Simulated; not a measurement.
# KNiBr3: relaxing a made-up structure

This structure for KNiBr3 is made up. Its elements were placed in a known structure type with a cell scaled to their sizes. What cell does the guess relax to, and how far off was it?

Method: DFT, PBEsol, plane-wave PAW, files of the set soft_1, scalar-relativistic, ferromagnetic start, cell and ions relaxed at zero pressure; PAW set soft_1.

## 1. The starting structure

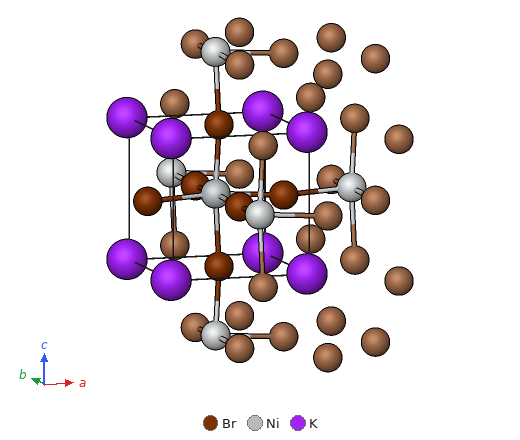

Start, viewed slightly off an axis; bromine brown, nickel light grey, potassium purple. Some periodic images of atoms are drawn too.

## 2. Relaxation of the guess

The guess takes its coordinates from another compound and its volume from a rule, so the cell and any free coordinates are relaxed together.

File input.yaml:

```yaml
crystal:
  lattice:
    - [5.159, 0.0, 0.0]
    - [0.0, 5.202, 0.0]
    - [-0.012662002, 0.0, 5.18198453]
  atoms:
    - { symbol: Br, position: [0.4989, 0.5, 0.0037] }
    - { symbol: Br, position: [0.975, 0.5, 0.4863] }
    - { symbol: Br, position: [0.4881, 0.0, 0.4994] }
    - { symbol: Ni, position: [0.4738, 0.5, 0.5183], spin: 1.0 }
    - { symbol: K, position: [0.9841, 0.0, 0.003] }
magnetization:
  spin_polarized: true
kpoints:
  mp_grid: { grid: [5, 5, 5] }
scf:
  occupations: { method: fermi_dirac, width: 0.05 }
hamiltonian:
  xc: pbesol
  pseudopotentials: { kind: paw, paw: { folder: soft_1 }, xc_functional: pbe }
relax:
  f_tol: 0.015
  max_steps: 70
  cell: {}
output:
  forces: true
  stress: true
```

On the command line:

```
$ dft run input.yaml --threads 4 --pin off --max-ram 8192MiB --backend cpu --events-out ev --progress --plain --runs-dir out
```

Numbers of over 12 decimals in the logs are rounded to 6 here.

Log:

```text
Engine: dft, aarch64-unknown-linux-gnu
Pseudopotentials: kind: paw
Pseudopotential: Br, paw, valence charge 7, recommended cutoff 420 eV (normal), soft_1/Br.paw
Pseudopotential: Ni, paw, valence charge 18, recommended cutoff 420 eV (normal), soft_1/Ni.paw
Pseudopotential: K, paw, valence charge 9, recommended cutoff 420 eV (normal), soft_1/K.paw
Functional definition: PBEsol
  exchange = pbesol_x
  correlation = pbesol_c
Crystal: 5 atoms, lattice volume = 139.070 Å³
Basis set: ecut = 420 eV, 2749 PW (Γ), exchange–correlation on 72×72×72 points (8 copies of the dense FFT grid, shifted against one another)
Bands: 30, of which v1, the nominal top of the filled ones, is band 24 counted from 1 (23 counted from 0)
Symmetry: 2 space group operations
Space group: Pm (ITA 6), of the structure as read, at distance tolerance 5.2e-5 Å
Magnetic group: BNS 6.18 (UNI 25), of the structure as read, at distance tolerance 5.2e-5 Å
k-points: 39 of 125 (time reversal used)
Non-local potential: Br, projectors of the file, l = 0: 2, l = 1: 2, l = 2: 2
Non-local potential: Ni, projectors of the file, l = 0: 3, l = 1: 2, l = 2: 3, l = 3: 1
Non-local potential: K, projectors of the file, l = 0: 3, l = 1: 2, l = 2: 2
PAW form: soft (Blöchl's): semilocal exchange-correlation on the pseudo side does not see the compensation charge
PAW frozen core: Br, regenerated for the run's functional, and the local potential with it (the file was generated under x = pbe(κ = 0.804, μ = 0.219515), c = pbe(β = 0.066725))
PAW frozen core: Ni, regenerated for the run's functional, and the local potential with it (the file was generated under x = pbe(κ = 0.804, μ = 0.219515), c = pbe(β = 0.066725))
PAW frozen core: K, regenerated for the run's functional, and the local potential with it (the file was generated under x = pbe(κ = 0.804, μ = 0.219515), c = pbe(β = 0.066725))
PAW one-centre angular grid: Br, 110 points (default); XC on 64 Gauss nodes
PAW one-centre angular grid: Ni, 590 points (default); XC on 64 Gauss nodes
PAW one-centre angular grid: K, 110 points (default); XC on 64 Gauss nodes
Initial density: superposition of atomic densities (chi_scale 0.1, normalization cell, long waves kept (reshape's long-wave potential 0.00 eV rms))
Starting moments: Σ|m| = 1 μB on 1 of 5 sites
Initial wavefunctions: pseudopotential atomic-orbital guess
Functional: x = pbesol(κ = 0.804, μ = 0.123457), c = pbesol(β = 0.046)
SCF iter   1: F=—  HF=-15534.918805 eV  |F-HF|=—  |Δ(HF+E_count)|=         —  Δρ=8.47e-2 (↑5.55e-2 ↓8.47e-2)  dr2=2.33e1  dr2_m=3.00e-1  M=0.923 μB ∫|m|=0.925 μB  β_m=0.30  ethr=3.10e-3  ⟨swp⟩=8.0  Hψ=11315  notcnv=0
Mixer restart at iter 1: flushing history
preconditioner: auto → Kerker (q_TF=auto, 2.285 Å⁻¹)  [metal: Δε(μ)=0.045 eV  Ē_g=10.396 eV  σ=0.050 eV  W_gap=0.21  n_scr=26 (ndim 8)  ℏωp=19.4 eV  f_vac=0.005  D(μ)=4.30/eV (n_scr^D=26)]
spin=Collinear: Kerker preconditioning applied to the charge; magnetization (m = ρ↑ − ρ↓) channel mixes plain (no charge-response kernel on spin).
SCF iter   2: F=—  HF=-15535.125462 eV  |F-HF|=—  |Δ(HF+E_count)|=   2.07e-1  Δρ=1.87e-2 (↑1.47e-2 ↓1.87e-2)  dr2=1.88e0  dr2_m=2.76e-2  M=0.956 μB ∫|m|=0.958 μB  β_m=0.31  ethr=3.10e-3  ⟨swp⟩=3.9  Hψ=6585  notcnv=0  defer=76
SCF iter   3: F=—  HF=-15534.732737 eV  |F-HF|=—  |Δ(HF+E_count)|=   3.93e-1  Δρ=1.47e-2 (↑9.99e-3 ↓1.47e-2)  dr2=1.28e0  dr2_m=2.28e-2  M=0.910 μB ∫|m|=0.913 μB  β_m=0.51  ethr=3.10e-3  ⟨swp⟩=2.7  Hψ=3604  notcnv=0  defer=80
SCF iter   4: F=—  HF=-15534.465016 eV  |F-HF|=—  |Δ(HF+E_count)|=   2.68e-1  Δρ=7.67e-3 (↑7.67e-3 ↓7.13e-3)  dr2=2.41e-1  dr2_m=1.84e-4  M=0.892 μB ∫|m|=0.897 μB  β_m=0.75  ethr=2.67e-3  ⟨swp⟩=3.2  Hψ=5329  notcnv=0  defer=82
SCF iter   5: F=—  HF=-15534.443969 eV  |F-HF|=—  |Δ(HF+E_count)|=         —  Δρ=2.19e-3 (↑2.19e-3 ↓1.82e-3)  dr2=3.18e-2  dr2_m=2.05e-3  M=0.913 μB ∫|m|=0.918 μB  β_m=0.75  ethr=5.03e-4  ⟨swp⟩=3.8  Hψ=4065  notcnv=0  defer=78
Mixer restart at iter 5: flushing history
SCF iter   6: F=—  HF=-15534.438012 eV  |F-HF|=—  |Δ(HF+E_count)|=   5.96e-3  Δρ=1.18e-3 (↑1.18e-3 ↓9.37e-4)  dr2=1.63e-2  dr2_m=9.69e-5  M=0.909 μB ∫|m|=0.913 μB  β_m=0.88  ethr=6.62e-5  ⟨swp⟩=2.2  Hψ=2767  notcnv=0  defer=78
SCF iter   7: F=—  HF=-15534.433673 eV  |F-HF|=—  |Δ(HF+E_count)|=   4.34e-3  Δρ=1.23e-3 (↑9.95e-4 ↓1.23e-3)  dr2=6.92e-3  dr2_m=2.29e-5  M=0.910 μB ∫|m|=0.914 μB  β_m=0.82  ethr=3.41e-5  ⟨swp⟩=3.0  Hψ=4297  notcnv=0  defer=80
SCF iter   8: F=—  HF=-15534.433118 eV  |F-HF|=—  |Δ(HF+E_count)|=   5.56e-4  Δρ=1.36e-3 (↑5.91e-4 ↓1.36e-3)  dr2=3.97e-3  dr2_m=2.23e-4  M=0.900 μB ∫|m|=0.905 μB  β_m=0.71  ethr=1.44e-5  ⟨swp⟩=2.0  Hψ=4423  notcnv=0  defer=78
SCF iter   9: F=—  HF=-15534.432101 eV  |F-HF|=—  |Δ(HF+E_count)|=   1.02e-3  Δρ=2.17e-4 (↑2.17e-4 ↓1.88e-4)  dr2=6.28e-4  dr2_m=8.44e-7  M=0.905 μB ∫|m|=0.909 μB  β_m=0.73  ethr=8.28e-6  ⟨swp⟩=2.2  Hψ=3862  notcnv=0  defer=78
SCF iter  10: F=—  HF=-15534.431949 eV  |F-HF|=—  |Δ(HF+E_count)|=   1.52e-4  Δρ=1.59e-4 (↑1.24e-4 ↓1.59e-4)  dr2=1.24e-4  dr2_m=1.92e-5  M=0.902 μB ∫|m|=0.906 μB  β_m=0.87  ethr=1.31e-6  ⟨swp⟩=1.3  Hψ=2775  notcnv=0  defer=78
SCF iter  11: F=—  HF=-15534.431914 eV  |F-HF|=—  |Δ(HF+E_count)|=   3.45e-5  Δρ=1.31e-4 (↑2.64e-5 ↓1.31e-4)  dr2=2.51e-5  dr2_m=5.78e-6  M=0.900 μB ∫|m|=0.904 μB  β_m=0.93  ethr=2.59e-7  ⟨swp⟩=2.2  Hψ=3254  notcnv=0  defer=78
SCF iter  12: F=—  HF=-15534.431825 eV  |F-HF|=—  |Δ(HF+E_count)|=   8.97e-5  Δρ=1.22e-5 (↑5.72e-6 ↓1.22e-5)  dr2=7.94e-7  dr2_m=3.44e-8  M=0.899 μB ∫|m|=0.904 μB  β_m=0.97  ethr=5.24e-8  ⟨swp⟩=2.0  Hψ=3589  notcnv=0  defer=78
SCF iter  13: F=—  HF=-15534.431825 eV  |F-HF|=—  |Δ(HF+E_count)|=   2.13e-7  Δρ=1.02e-5 (↑2.79e-6 ↓1.02e-5)  dr2=1.95e-7  dr2_m=3.51e-8  M=0.899 μB ∫|m|=0.903 μB  β_m=0.98  ethr=1.65e-9  ⟨swp⟩=2.6  Hψ=3595  notcnv=0  defer=78
SCF iter  14: F=-15534.431825 eV  HF=-15534.431825 eV  |F-HF|=2.20e-8  |Δ(HF+E_count)|=   9.10e-8  Δρ=4.07e-6 (↑1.44e-6 ↓4.07e-6)  dr2=3.80e-8  dr2_m=2.80e-9  M=0.899 μB ∫|m|=0.903 μB  ethr=2.08e-10  ⟨swp⟩=2.9  Hψ=8890  notcnv=0
SCF 1 converged in 14 iterations: F = -15534.431825 eV  dr2 = 3.80e-8
  greatest PAW one-centre occupation: 1.001 electrons in one spin orbital (limit 2), on the Ni atom at site 3 (counted from 0), in its partial waves of l = 1
relax step   1: F+E_penalty+E_count = -15534.43182486 eV  Δ(F+E_penalty+E_count) = +0.000e0 eV  max|allowed force component| = 1.528e-1 eV/Å  Δτ_max = 0.0000 Å  P = -3.715 GPa  Ω = 139.070 Å³  (14 SCF iters, dr2 threshold 1.00e-7 eV, accepted)
[...]
relax step   2: F+E_penalty+E_count = -15534.63569326 eV  Δ(F+E_penalty+E_count) = -2.039e-1 eV  max|allowed force component| = 1.085e-1 eV/Å  Δτ_max = 0.0498 Å  P = -1.395 GPa  Ω = 127.559 Å³  energy of the carried Pulay correction = +1.060e-3 eV  (11 SCF iters, dr2 threshold 5.00e-7 eV, accepted)
[...]
relax step   3: F+E_penalty+E_count = -15534.66415338 eV  Δ(F+E_penalty+E_count) = -2.846e-2 eV  max|allowed force component| = 3.494e-2 eV/Å  Δτ_max = 0.0509 Å  P = +0.098 GPa  Ω = 122.067 Å³  energy of the carried Pulay correction = +1.599e-3 eV  (14 SCF iters, dr2 threshold 5.00e-7 eV, accepted)
[...]
relax step   4: F+E_penalty+E_count = -15534.66514100 eV  Δ(F+E_penalty+E_count) = -9.876e-4 eV  max|allowed force component| = 2.393e-3 eV/Å  Δτ_max = 0.0149 Å  P = -0.018 GPa  Ω = 122.411 Å³  energy of the carried Pulay correction = +1.564e-3 eV  (9 SCF iters, dr2 threshold 1.41e-7 eV, accepted)
[...]
relax step   5: F+E_penalty+E_count = -15534.66518489 eV  Δ(F+E_penalty+E_count) = -4.389e-5 eV  max|allowed force component| = 3.993e-4 eV/Å  Δτ_max = 0.0029 Å  P = +0.001 GPa  Ω = 122.350 Å³  energy of the carried Pulay correction = +1.570e-3 eV  (8 SCF iters, dr2 threshold 1.04e-8 eV, accepted)
[...]
relax step   6: F+E_penalty+E_count = -15534.66322257 eV  Δ(F+E_penalty+E_count) = +1.962e-3 eV  max|allowed force component| = 4.116e-4 eV/Å  Δτ_max = 0.0000 Å  P = +0.008 GPa  Ω = 122.350 Å³  stress off target by 8.86e-3 GPa  SCF on the basis re-selected at this cell (its energy is not comparable with the rows above)  (15 SCF iters)
basis re-selected at this cell: Δ(F+E_penalty+E_count) = +1.962e-3 eV, ΔP = +0.006 GPa vs the last step (what re-selecting the basis moved, of the pressure what is left beyond the Pulay correction that the steps carried, after the strain that the cell walked since its last selection, with what the two solves' SCF thresholds leave and, on support functions, any second-order correction that the steps lacked; it is no m [...]
SCF converged after 15 iterations
Magnetization: 0.4863 μB (24.2431 up, 23.7569 down)
Absolute magnetization: 0.4875 μB (∫|ρ↑−ρ↓|, with the PAW one-centre terms)
Spin contamination: 0.0043 ħ² per cell (⟨S²⟩ above its minimum at these occupations)
Per-site moments (μB) at R_I (Å): [(0.025049, 1.023929), (0.025056, 1.023877), (0.025056, 1.023895), (0.374171, 1.023877), (-0.000124362, 1.447865)]
Free energy (F): -15534.663223 eV
Harris-Foulkes:  -15534.663223 eV  (|F-HF|=0.00e0)
Internal energy: -15534.642296 eV  (E = F + TS)
E sigma→0 (E₀):  -15534.652759 eV
Entropy (-TS):   -0.020927 eV (-4.185 meV/atom)
Fermi energy:    5.563498 eV
--- Per-component energies (eV) ---
  E_band       = -598.374092
  E_kinetic    = 989.100895
  E_local      = -6113.535688  (includes V_loc(G=0)·N_el)
  E_nonlocal   = 58.855968
  E_hartree    = 2876.274254
  E_xc         = -829.467652
  E_vxc        = -635.275500  (∫ρ·V_xc dr)
  E_paw        = -9195.303640  (= ΣΔE_a)
  E_vpaw       = -650.069111  (= ΣTr[D̂ρ^β])
  E_aug_tail   = 0.000883  (compensation charges beyond the density's cutoff)
  E_ewald      = -3321.149302
  E_core_change = 0.581987  (= ΣΔE_core)
  E_smearing   = -0.020927  (= −TS)
  E_closure    = 0.000000  (closes the sum)
  Σ components = -15534.663223   (vs F -15534.663223, Δ=0.00e0)
--- Forces (eV/Å), atoms counted from 1 ---
  atom   1  Br    -0.00002071    -0.00000000    -0.00038511
  atom   2  Br    -0.00003078     0.00000000     0.00003647
  atom   3  Br     0.00002218     0.00000000    -0.00000015
  atom   4  Ni     0.00005804     0.00000000    -0.00006279
  atom   5  K     -0.00002875     0.00000000     0.00041159
  max |Σ_I F_I| component: 1.45e-8 eV/Å
--- Stress (GPa, compression-positive) ---
        0.008837       0.000000       0.000256
        0.000000       0.008432       0.000000
        0.000256       0.000000       0.005946
  P = ⅓ Tr σ = 0.0077 GPa (0.077 kbar)
--- Relaxed structure (5 steps of the walk, 5 accepted, 1 SCFs on fresh bases) ---
  F+E_penalty+E_count = -15534.66322257 eV   max|allowed force component| = 4.116e-4 eV/Å   (the final SCF, on the basis selected at the relaxed cell)
  cell:  # Å, volume = 122.3499 Å³
    - [4.964290, 4.7784925266276335e-17, 0.00604433]
    - [4.818321016382429e-17, 4.964337, -5.3448339803361056e-17]
    - [-0.00611286, -5.3359970380365444e-17, 4.964604]
  atoms:
    - { symbol: Br, position: [0.483987, 0.5, 0.00219371] }
    - { symbol: Br, position: [0.983977, 0.5, 0.502132] }
    - { symbol: Br, position: [0.483975, 4.548903025021849e-19, 0.502142] }
    - { symbol: Ni, position: [0.483973, 0.5, 0.502204] }
    - { symbol: K, position: [0.983988, 0, 0.00202834] }
```

Run time: 70 s. Hardware: 4 threads of Arm Neoverse V1, shared host; peak memory 0.58 GiB; 4.5 min of CPU time.

The steps of the relaxation:

| step | energy less that of the first step (eV) | largest force component (eV/Å) | pressure (GPa) | volume (Å³) |
| --- | --- | --- | --- | --- |
| 1 | 0.0000 | 0.1528 | -3.71 | 139.07 |
| 2 | -0.2039 | 0.1085 | -1.39 | 127.56 |
| 3 | -0.2323 | 0.0349 | 0.10 | 122.07 |
| 4 | -0.2333 | 0.0024 | -0.02 | 122.41 |
| 5 | -0.2334 | 0.0004 | 0.00 | 122.35 |
| 6* | -0.2314 | 0.0004 | 0.01 | 122.35 |

Relaxation steps marked * repeat the geometry before them on a plane-wave basis chosen anew for their cell, so energy and pressure can jump there.

The run keeps the 2 symmetry operations that it works with, so distortions that break them were not tested.

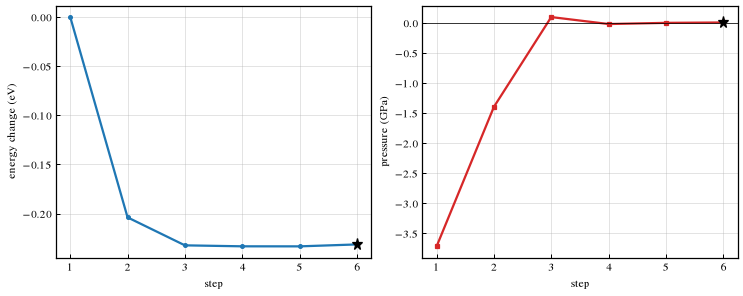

Energy and pressure along the relaxation. Stars mark steps on a basis chosen anew.

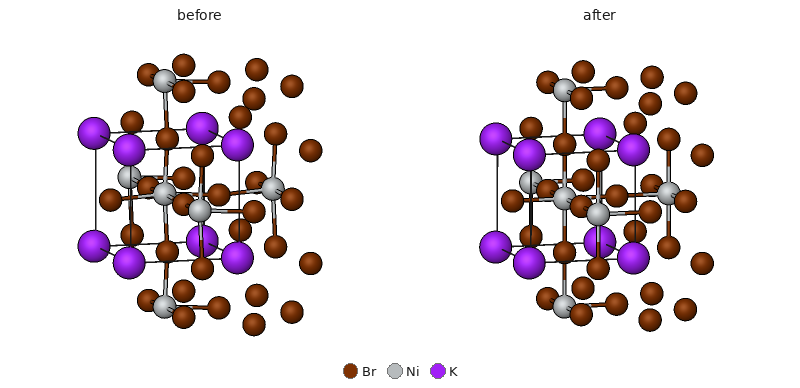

Before and after, at one scale.

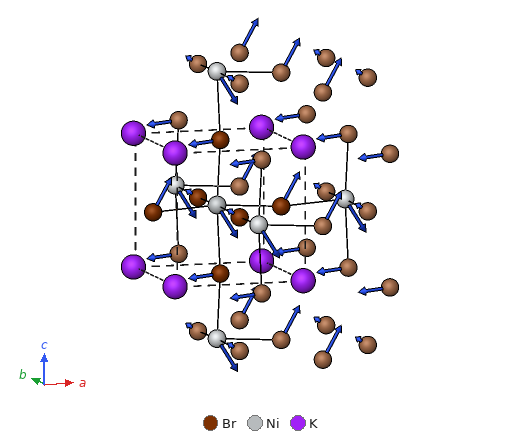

Displacements in the relaxation, exaggerated, measured against the changing cell; the longest in the cell stands for 0.09 Å. Some periodic images of atoms are drawn too.

| cell as run | before | after | change |
| --- | --- | --- | --- |
| a (Å) | 5.159 | 4.964 | -3.8 % |
| b (Å) | 5.202 | 4.964 | -4.6 % |
| c (Å) | 5.182 | 4.965 | -4.2 % |
| β (°) | 90.14 | 90.00 | -0.2 % |
| volume (Å³/atom) | 27.81 | 24.47 | -12.0 % |

The atoms that moved most (Å, as changes of fractional coordinates times the final cell):

| atom | dx | dy | dz | length |
| --- | --- | --- | --- | --- |
| Ni4 | 0.051 | 0.000 | -0.080 | 0.095 |
| Br2 | 0.044 | 0.000 | 0.079 | 0.090 |
| Br1 | -0.074 | 0.000 | -0.008 | 0.074 |
| Br3 | -0.020 | 0.000 | 0.014 | 0.025 |

The relaxed structure:

```cif
data_structure
_symmetry_space_group_name_H-M 'P 1'
_symmetry_Int_Tables_number 1
_cell_length_a 4.9643
_cell_length_b 4.9643
_cell_length_c 4.9646
_cell_angle_alpha 90.000
_cell_angle_beta 90.001
_cell_angle_gamma 90.000
_cell_volume 122.35
loop_
_atom_site_label
_atom_site_type_symbol
_atom_site_fract_x
_atom_site_fract_y
_atom_site_fract_z
_atom_site_occupancy
Br1 Br 0.48399 0.50000 0.00219 1
Br2 Br 0.98398 0.50000 0.50213 1
Br3 Br 0.48398 0.00000 0.50214 1
Ni4 Ni 0.48397 0.50000 0.50220 1
K5 K 0.98399 0.00000 0.00203 1
```

This step gave:

```
free energy             : -15534.6632 eV
energy at zero smearing : -15534.6528 eV
smearing term TS        : 0.02093 eV
Fermi energy            : 5.563 eV
magnetization           : 0.4863 μB
absolute magnetization  : 0.4875 μB
site moments            : 0.02505, 0.02506, 0.02506, 0.3742, -1.24e-4 μB
electrons               : 48
symmetry operations     : 2
pressure                : 0.007738 GPa
```

Site moment by atom:

| atom | site moment (μB) |
| --- | --- |
| Br1 | 0.025 |
| Br2 | 0.025 |
| Br3 | 0.025 |
| Ni4 | 0.374 |
| K5 | 0.000 |

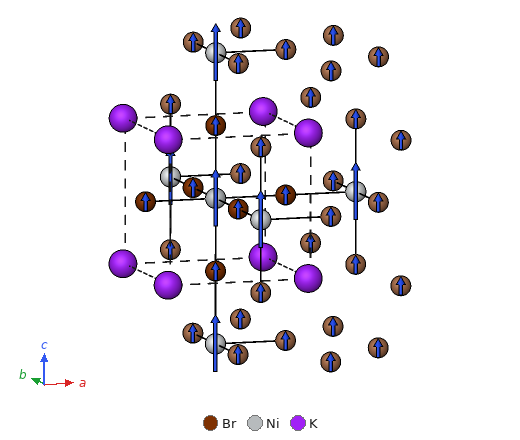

Site moment as arrows, the longest 0.374 μB. Up and down stand for the sign. Arrows give size and sign along the axis of quantisation, drawn up and down the page. Each arrow also spans its atom, so small moments look longer than they are. Some periodic images of atoms are drawn too.

Shortest distances by pair of elements, guess and relaxed (not always the same contact):

| pair | guess (Å) | relaxed (Å) |
| --- | --- | --- |
| Br–Ni | 2.518 | 2.482 |
| Br–K | 3.610 | 3.510 |
| Br–Br | 3.501 | 3.510 |
| K–Ni | 4.414 | 4.299 |
| Ni–Ni | 5.159 | 4.964 |

The relaxation ends with a largest force component of 4.1e-4 eV/Å and a pressure of 0.01 GPa.

## 3. Results

```yaml
space_group_relaxed: Pm-3m
conventional_cell: a = 4.964, b = 4.964, c = 4.964 Å; α = 90.0°, β = 90.0°, γ = 90.0°
volume_per_atom: 24.47 Å³ (guess 27.81)
total_moment: 0.49 μB in the cell of 5 atoms
```

What this shows: KNiBr3 relaxes to Pm-3m with a = 4.964, b = 4.964 and c = 4.964 Å. The guessed volume was 14 % too large. The symmetry rose from Pm to Pm-3m, so the distortion of the structure type doesn't survive with these elements. The input starts from parallel moments, and no other start was typed. Mesh and cutoff weren't tested. No dispersion term is used, so weakly bound directions may come out too long. Nothing here tests whether the compound is stable against decomposition.

[Logs are printed without paths, hosts, clocks, repeated set-up lines and the standing remarks that a program may print on its own settings, such as how far it seeks lower states.]

[Hosts, paths, dates, database ids (printed as entryN), source tags and the programs' standing remarks are cut or masked in the printed files.]
